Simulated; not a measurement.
Single-point calculation, with input and output: SnSe3

- system: SnSe3 (Pm-3m, 4 atoms in the cell)
- method: DFT, PBE, plane waves, PAW, no spin polarisation

The structure was made by swapping elements on the sites of another compound; it need not be a known phase. Figures and captions count atoms from 1; the log counts them from 0 in places.

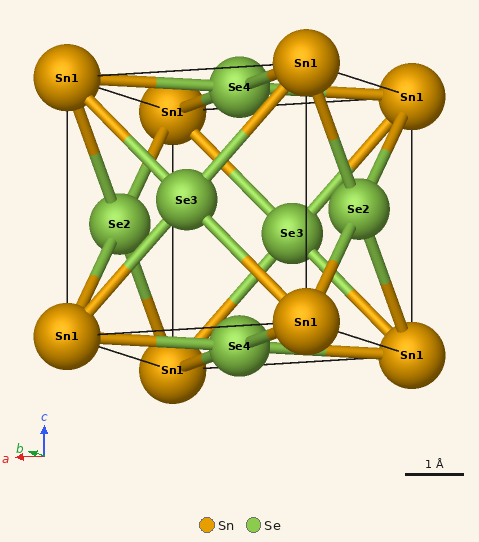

**Figure 1.** The structure (ball-and-stick view of the cell of the calculation, seen at an oblique angle; atoms are numbered from 1 in the order of the input).

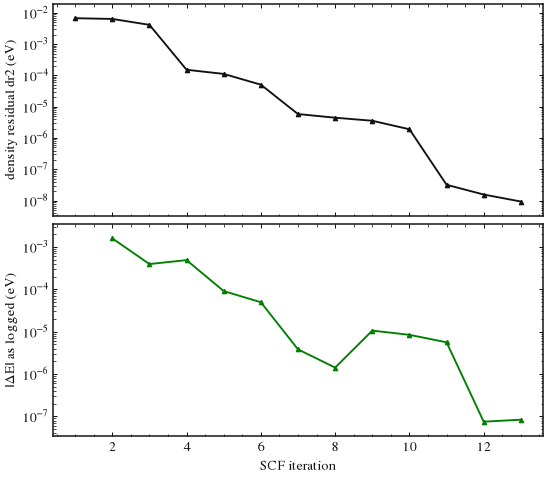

**Figure 2.** Convergence of the self-consistent field: density residual dr2 and size of the energy change against the SCF iteration. The residual falls at every step.

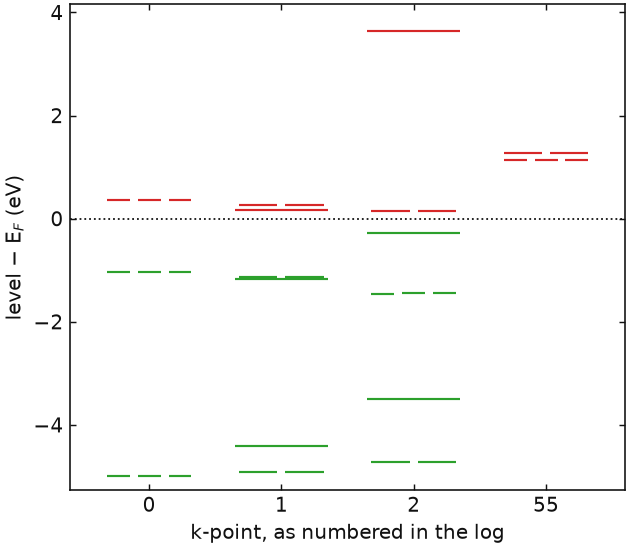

**Figure 3.** Kohn–Sham levels near the Fermi level (dotted) at the few k-points that the log prints; levels within 0.02 eV of each other stand side by side. The system is metallic on the full mesh.

These pictures come from the run below.

Input
```yaml
crystal:
  lattice:
    - [4.5247099034, 0.0, 0.0]
    - [0.0, 4.5247099034, 0.0]
    - [0.0, 0.0, 4.5247099034]
  atoms:
    - { symbol: Sn, position: [0.0, 0.0, 0.0] }
    - { symbol: Se, position: [0.0, 0.5, 0.5] }
    - { symbol: Se, position: [0.5, 0.0, 0.5] }
    - { symbol: Se, position: [0.5, 0.5, 0.0] }
kpoints:
  mp_grid: { grid: [10, 10, 10] }
hamiltonian:
  xc: pbe
scf:
  occupations: { method: gaussian, width: 0.1 }
  mixing: { algorithm: broyden, beta: 0.05 }
output:
  forces: true
  eigenvalues: true
  stress: true
accuracy: medium
```

Launch command:
```bash
dft run input.yaml --threads 1 --pin off --max-ram 2560MiB --backend cpu --events-out ev --progress --plain --runs-dir out
```

Log
```
Engine: dft, x86_64-unknown-linux-gnu
Pseudopotentials: kind: paw
Pseudopotential: Sn, paw, valence charge 14, recommended cutoff 420 eV (normal), Sn.paw
Pseudopotential: Se, paw, valence charge 16, recommended cutoff 420 eV (normal), Se.paw
Functional definition: PBE
  parameter kappa = 0.804
  parameter beta = 0.06672455060314922
  exchange = pbe_x(kappa = kappa, mu = beta*pi^2/3)
  correlation = pbe_c(beta = beta)
Crystal: 4 atoms, lattice volume = 92.634 Å³
Basis set: ecut = 420 eV, 1839 PW (Γ), exchange–correlation on 64×64×64 points (8 copies of the dense FFT grid, shifted against one another)
Bands: 38, of which v1, the nominal top of the filled ones, is band 31 counted from 1 (30 counted from 0)
Symmetry: 48 space group operations
Space group: Pm-3m (ITA 221), of the structure as read, at distance tolerance 4.5e-5 Å
k-points: 56 of 1000
Non-local potential: Sn, projectors of the file, l = 0: 2, l = 1: 2, l = 2: 2, l = 3: 2
Non-local potential: Se, projectors of the file, l = 0: 2, l = 1: 2, l = 2: 3, l = 3: 1
PAW form: soft (Blöchl's): semilocal exchange-correlation on the pseudo side does not see the compensation charge
PAW one-centre angular grid: Sn, 590 points (default); XC on 64 Gauss nodes
PAW one-centre angular grid: Se, 590 points (default); XC on 64 Gauss nodes
Initial density: superposition of atomic densities (neutral atoms: chi_scale 0, normalization atom), corrected by the library's trained network
Initial wavefunctions: pseudopotential atomic-orbital guess
Functional: x = pbe(κ = 0.804, μ = 0.2195149727645171), c = pbe(β = 0.06672455060314922)
SCF iter   1: F=—  HF=-22430.101720 eV  |F-HF|=—  |Δ(HF+E_count)|=         —  Δρ=2.75e-3  dr2=6.74e-3  ethr=1.77e-3  ⟨swp⟩=7.0  Hψ=8476  notcnv=0  defer=3
preconditioner: auto → Kerker (q_TF=auto, 2.552 Å⁻¹)  [metal: Δε(μ)=0.007 eV  Ē_g=14.482 eV  σ=0.100 eV  W_gap=0.04  n_scr=26 (ndim 8)  ℏωp=21.8 eV  f_vac=0.000  D(μ)=3.58/eV (n_scr^D=26)]
SCF iter   2: F=—  HF=-22430.100129 eV  |F-HF|=—  |Δ(HF+E_count)|=   1.59e-3  Δρ=2.67e-3  dr2=6.39e-3  ethr=1.09e-5  ⟨swp⟩=2.0  Hψ=2709  notcnv=0  defer=5  κ⁻¹=1.0e0(r=1)
SCF iter   3: F=—  HF=-22430.099735 eV  |F-HF|=—  |Δ(HF+E_count)|=   3.94e-4  Δρ=2.12e-3  dr2=4.14e-3  ethr=1.03e-5  ⟨swp⟩=1.0  Hψ=2032  notcnv=0  defer=5  κ⁻¹=1.3e-1(r=2)
SCF iter   4: F=—  HF=-22430.099247 eV  |F-HF|=—  |Δ(HF+E_count)|=   4.88e-4  Δρ=4.93e-4  dr2=1.52e-4  ethr=6.67e-6  ⟨swp⟩=2.0  Hψ=2913  notcnv=0  defer=5  κ⁻¹=3.1e-5(r=3)
SCF iter   5: F=—  HF=-22430.099157 eV  |F-HF|=—  |Δ(HF+E_count)|=   9.06e-5  Δρ=3.41e-4  dr2=1.12e-4  ethr=2.45e-7  ⟨swp⟩=3.0  Hψ=3992  notcnv=0  defer=5  κ⁻¹=2.1e-5(r=4)
SCF iter   6: F=—  HF=-22430.099107 eV  |F-HF|=—  |Δ(HF+E_count)|=   4.95e-5  Δρ=2.47e-4  dr2=5.07e-5  ethr=1.80e-7  ⟨swp⟩=2.0  Hψ=3740  notcnv=0  defer=5  κ⁻¹=2.2e-6(r=5)
SCF iter   7: F=—  HF=-22430.099111 eV  |F-HF|=—  |Δ(HF+E_count)|=   3.82e-6  Δρ=8.94e-5  dr2=5.84e-6  ethr=8.18e-8  ⟨swp⟩=2.0  Hψ=3761  notcnv=0  defer=5  κ⁻¹=1.4e-7(r=6)
SCF iter   8: F=—  HF=-22430.099110 eV  |F-HF|=—  |Δ(HF+E_count)|=   1.42e-6  Δρ=8.53e-5  dr2=4.47e-6  ethr=9.41e-9  ⟨swp⟩=1.2  Hψ=2121  notcnv=0  defer=5  κ⁻¹=1.1e-7(r=7)
SCF iter   9: F=—  HF=-22430.099120 eV  |F-HF|=—  |Δ(HF+E_count)|=   1.06e-5  Δρ=5.61e-5  dr2=3.57e-6  ethr=7.21e-9  ⟨swp⟩=3.1  Hψ=4528  notcnv=0  defer=5  κ⁻¹=5.1e-9(r=8)
SCF iter  10: F=—  HF=-22430.099112 eV  |F-HF|=—  |Δ(HF+E_count)|=   8.42e-6  Δρ=5.30e-5  dr2=1.91e-6  ethr=5.75e-9  ⟨swp⟩=2.0  Hψ=3762  notcnv=0  defer=5  κ⁻¹=5.7e-9(r=8)
SCF iter  11: F=—  HF=-22430.099106 eV  |F-HF|=—  |Δ(HF+E_count)|=   5.61e-6  Δρ=7.04e-6  dr2=3.22e-8  ethr=1.61e-10  ⟨swp⟩=7.3  Hψ=11548  notcnv=0  κ⁻¹=1.2e-9(r=8)
SCF iter  12: F=—  HF=-22430.099106 eV  |F-HF|=—  |Δ(HF+E_count)|=   7.50e-8  Δρ=5.89e-6  dr2=1.57e-8  ethr=5.19e-11  ⟨swp⟩=3.9  Hψ=6947  notcnv=0  κ⁻¹=8.4e-8(r=8)
SCF iter  13: F=-22430.099106 eV  HF=-22430.099106 eV  |F-HF|=4.45e-8  |Δ(HF+E_count)|=   8.37e-8  Δρ=3.34e-6  dr2=9.37e-9  ethr=2.53e-11  ⟨swp⟩=5.0  Hψ=8523  notcnv=0
SCF 1 converged in 13 iterations: F = -22430.099106 eV  dr2 = 9.37e-9
  greatest PAW one-centre occupation: 1.000 electrons in one spin orbital (limit 2), on the Se atom at site 3 (counted from 0), in its partial waves of l = 2
SCF converged after 13 iterations
Stability not checked: this state was not tested for a lower state beside it, because the mixer in use, unlike msr1, does not test its closes by its own steps (another_mixer; see scf.mixing.algorithm and scf.lower_state_search)
Free energy (F): -22430.099106 eV
Harris-Foulkes:  -22430.099106 eV  (|F-HF|=4.45e-8)
Internal energy: -22430.080845 eV  (E = F + TS)
E sigma→0 (E₀):  -22430.089976 eV
Entropy (-TS):   -0.018261 eV (-4.565 meV/atom)
Fermi energy:    10.165435 eV
--- Per-component energies (eV) ---
  E_band       = -1153.275067
  E_kinetic    = 535.011173
  E_local      = -7342.137631  (includes V_loc(G=0)·N_el)
  E_nonlocal   = -1816.865630
  E_hartree    = 3777.444580
  E_xc         = -693.725809
  E_vxc        = -388.170124  (∫ρ·V_xc dr)
  E_paw        = -9868.029996  (= ΣΔE_a)
  E_vpaw       = 304.000758  (= ΣTr[D̂ρ^β])
  E_aug_tail   = -0.001709  (compensation charges beyond the density's cutoff)
  E_ewald      = -7021.775823
  E_smearing   = -0.018261  (= −TS)
  E_closure    = -0.000000  (closes the sum)
  Σ components = -22430.099106   (vs F -22430.099106, Δ=0.00e0)
--- Forces (eV/Å), atoms counted from 1 ---
  atom   1  Sn    -0.00000000     0.00000000     0.00000000
  atom   2  Se     0.00000000     0.00000000    -0.00000000
  atom   3  Se     0.00000000    -0.00000000     0.00000000
  atom   4  Se    -0.00000000     0.00000000     0.00000000
  max |Σ_I F_I| component: 1.30e-29 eV/Å
--- Stress (GPa, compression-positive) ---
       -0.001649       0.000000       0.000000
        0.000000      -0.001649       0.000000
        0.000000       0.000000      -0.001649
  P = ⅓ Tr σ = -0.0016 GPa (-0.016 kbar)
--- Band table (eV; the first three rows and the last of 56) ---
  k-point 0: bands = ["-37.9107", "-37.9066", "-37.9066", "-37.8875", "-37.8875", "-37.8875", "-37.8791", "-37.8791", "-37.8791", "-37.8156", "-37.8156", "-37.8156", "-37.8148", "-37.8148", "-37.8105", "-11.4065", "-11.4065", "-11.3978", "-11.3978", "-11.3978", "-4.6576", "-1.4876", "-1.4876", "4.5413", "5.1764", "5.1764", "5.1764", "9.1227", "9.1227", "9.1227", "10.5244", "10.5244", "10.5244", "15.0189", "15.0189", "15.2522", "15.2522", "15.2522"]
  k-point 1: bands = ["-37.9106", "-37.9067", "-37.9066", "-37.8875", "-37.8873", "-37.8873", "-37.8793", "-37.8793", "-37.8791", "-37.8156", "-37.8156", "-37.8156", "-37.8148", "-37.8147", "-37.8106", "-11.4063", "-11.4057", "-11.3981", "-11.3981", "-11.3978", "-4.6046", "-1.5918", "-1.4813", "4.1639", "5.2432", "5.2432", "5.7496", "8.9950", "9.0371", "9.0371", "10.3259", "10.4304", "10.4304", "14.5990", "14.9633", "14.9633", "15.3178", "15.5245"]
  k-point 2: bands = ["-37.9104", "-37.9070", "-37.9066", "-37.8875", "-37.8867", "-37.8867", "-37.8799", "-37.8799", "-37.8791", "-37.8156", "-37.8156", "-37.8156", "-37.8148", "-37.8145", "-37.8109", "-11.4059", "-11.4037", "-11.3990", "-11.3990", "-11.3977", "-4.4483", "-1.8805", "-1.4648", "3.7805", "5.4415", "5.4415", "6.6753", "8.6957", "8.7147", "8.7147", "9.8960", "10.3216", "10.3216", "13.8093", "14.4449", "14.4449", "15.9500", "16.1231"]
  k-point 55: bands = ["-37.9081", "-37.9081", "-37.9081", "-37.8839", "-37.8839", "-37.8839", "-37.8827", "-37.8827", "-37.8827", "-37.8171", "-37.8149", "-37.8149", "-37.8132", "-37.8132", "-37.8132", "-11.4073", "-11.4073", "-11.4073", "-11.3928", "-11.3928", "-2.4347", "-2.4347", "-2.4347", "3.7153", "4.2358", "4.4448", "4.4448", "4.4448", "11.2984", "11.2984", "11.2984", "11.4370", "11.4370", "15.5207", "15.5207", "15.5207", "18.1326", "18.1326"]
```

Summary

```json
{"quantity": "outcome", "value": "converged"}
{"quantity": "space group (tolerance 0.01 Å)", "value": "Pm-3m (221)"}
{"quantity": "electrons treated", "value": "62"}
{"quantity": "free energy", "value": "−22430.0991 eV"}
{"quantity": "Fermi energy", "value": "10.165 eV"}
{"quantity": "gap on the k-point mesh", "value": "none (metallic)"}
{"quantity": "pressure", "value": "0.00 GPa"}
{"quantity": "largest force (length of the vector)", "value": "under 0.001 eV/Å"}
{"quantity": "hardware", "value": "1 thread of AMD EPYC (Zen 5), 32 GiB of memory available, shared host"}
{"quantity": "wall time", "value": "4.6 s"}
{"quantity": "peak memory", "value": "0.49 GiB"}
```

Settings chosen away from the usual ones: accuracy set to medium; scf.mixing.algorithm set to broyden; scf.mixing.beta set to 0.05; basis.ecutwfc removed.
